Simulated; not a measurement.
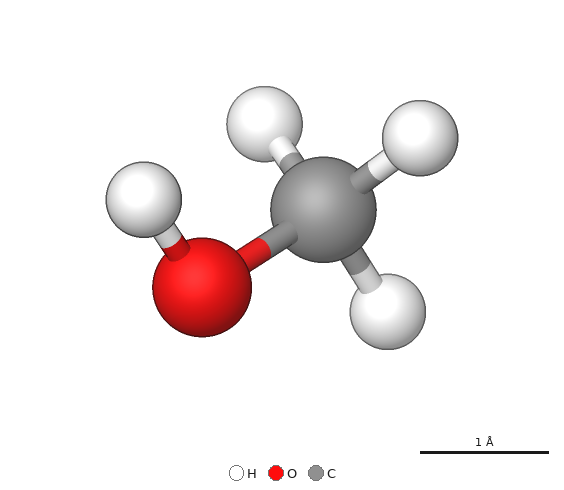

The picture shows a molecular structure as a ball-and-stick model.

What does the picture show?

Formula CH₄O. This geometry has Cs symmetry. Coordination: 1 O bent; 1 C tetrahedral.

More results for the same structure follow; atom numbers are the same in all pictures, views and colours differ. Computed geometry: PBE0-D4/def2-TZVP optimisation.

**Electronic properties**

Level of theory: RKS PBE0-D4/def2-TZVPP.

Question: What is the LUMO energy (Kohn–Sham orbital)?

Answer: 1.10 eV.

Question: What is the HOMO energy (Kohn–Sham orbital)?

Answer: −7.89 eV.

**Thermal motion**

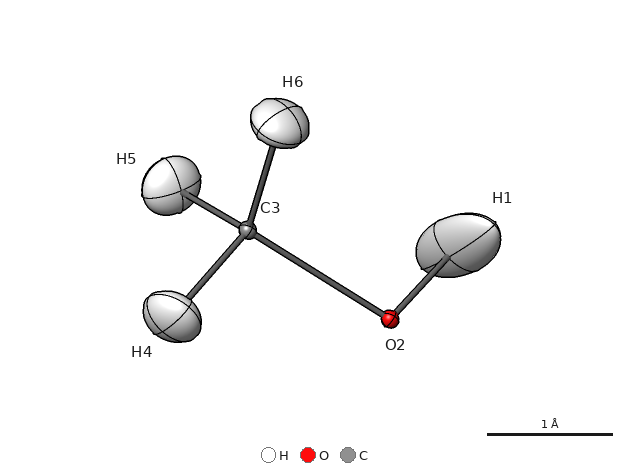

Displacement ellipsoids at the 50 % level, enlarged 1.5 times, from the internal vibrations of the free molecule (harmonic, no overall translation or rotation; no half-axis is drawn under 0.075 Å). Vibrations computed with RKS PBE0-D4/def2-TZVP. Temperature: 298 K.

Question: Which atom moves most?

Answer: H1, with U_eq = 0.0269 Å².

Question: Does H1 move more along its bond or across it?

Answer: Across it: the root-mean-square amplitude is 0.064 Å along the bond and up to 0.253 Å across, since bending and torsion are softer than stretching.

List U_eq and the three principal root-mean-square amplitudes for each kind of atom.

```tsv
atom	U_eq (Å²)	rms amplitudes (Å)
H1	0.0269	0.064, 0.111, 0.253
O2	0.00032	0.009, 0.020, 0.022
C3	0.00044	0.017, 0.017, 0.027
H4	0.0102	0.072, 0.107, 0.118
H5, H6	0.0095	0.072, 0.104, 0.112
```

**Charges**

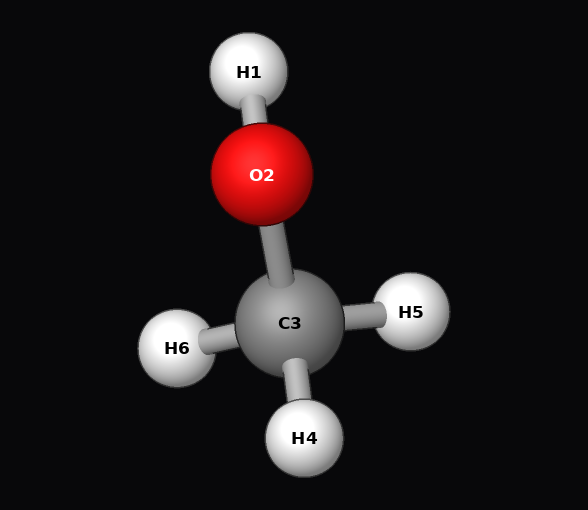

The questions are on Mulliken charges. Level of theory: RKS PBE0-D4/def2-TZVP.

Give the Mulliken charges atom by atom.

```tsv
atom	value (e)
H1	0.31
O2	−0.46
C3	−0.19
H4	0.13
H5	0.11
H6	0.11
```

Mulliken values depend strongly on the basis set and can even reverse the polarity of a bond.

Wall time of the runs with 6 atoms in the input: PBE0-D4/def2-TZVPP, 1.1 s; PBE0-D4/def2-TZVP relaxation, 6.5 s; PBE0-D4/def2-TZVP vibrational analysis, 28 s. They ran on 4 threads of Intel Xeon at 2.5 GHz. Launch command: `dft run in.yaml --threads 4 --pin off --events-out ev --progress --plain --max-ram 9574MiB`. The times give a sense of scale, and aren't a controlled comparison. The hosts were shared, so the times are rough. The program was a development build.
